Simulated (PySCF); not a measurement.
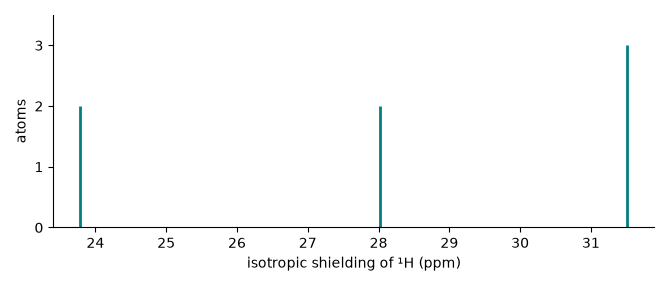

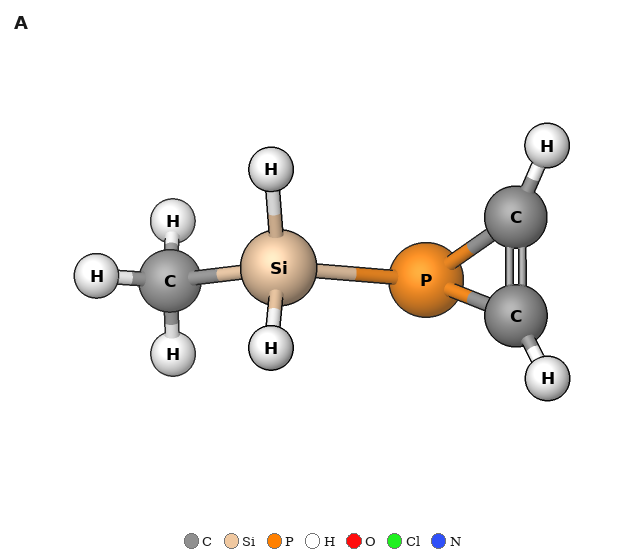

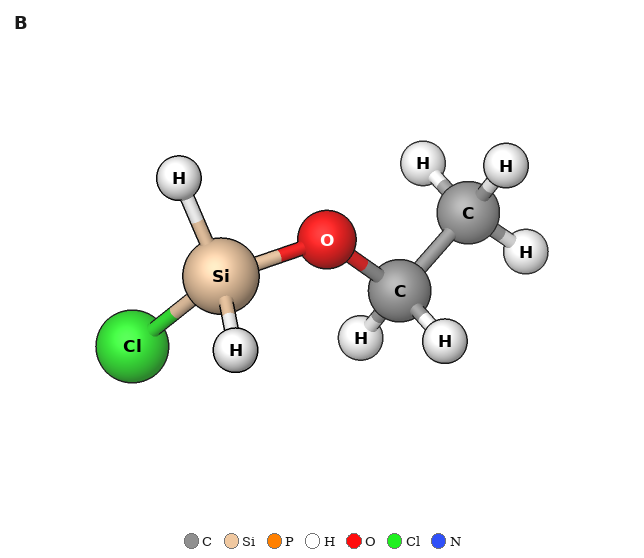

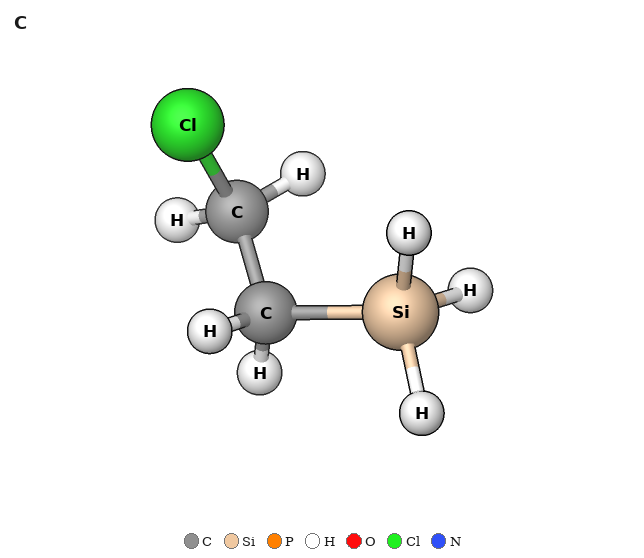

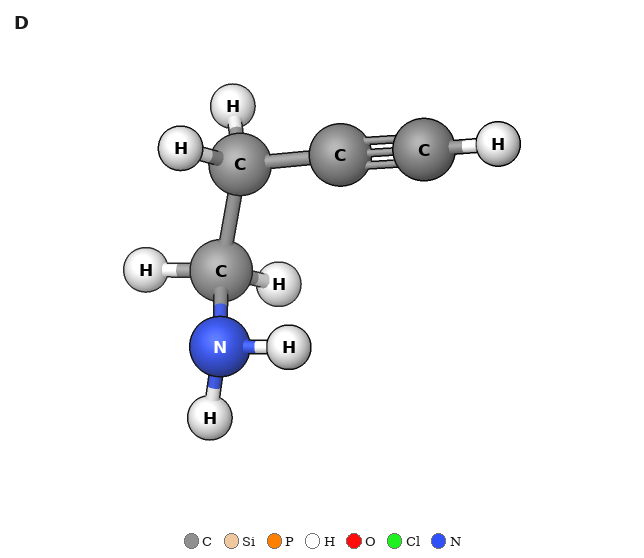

The sticks are computed shieldings of one of the molecules, for one fixed geometry (GFN2-xTB) with near-equal lines merged to their mean. Low shielding means a high chemical shift. Method: GIAO PBE0/pcSseg-1 NMR shielding, non-relativistic, gas phase (PySCF 2.14.0).

**Match the spectrum to a structure.**

A, `C[SiH2]P1C=C1`. Its 7 H atoms give lines at 23.79 (2 atoms), 28.02 (2 atoms), 31.51 (3 atoms) ppm.

The geometry is semi-empirical. Around P, Si such bond lengths and angles can be off by a tenth of an ångström or more and by several degrees, and values that hang on the shape move with them.

Run times: 4 timed runs behind this (PBE0/pcSseg-1 NMR shielding; inputs of 11 to 12 atoms) took 5.3 to 9.1 s of wall time each, on one thread of various Arm Neoverse and Intel Xeon processors. The hosts were shared, so the times are rough.
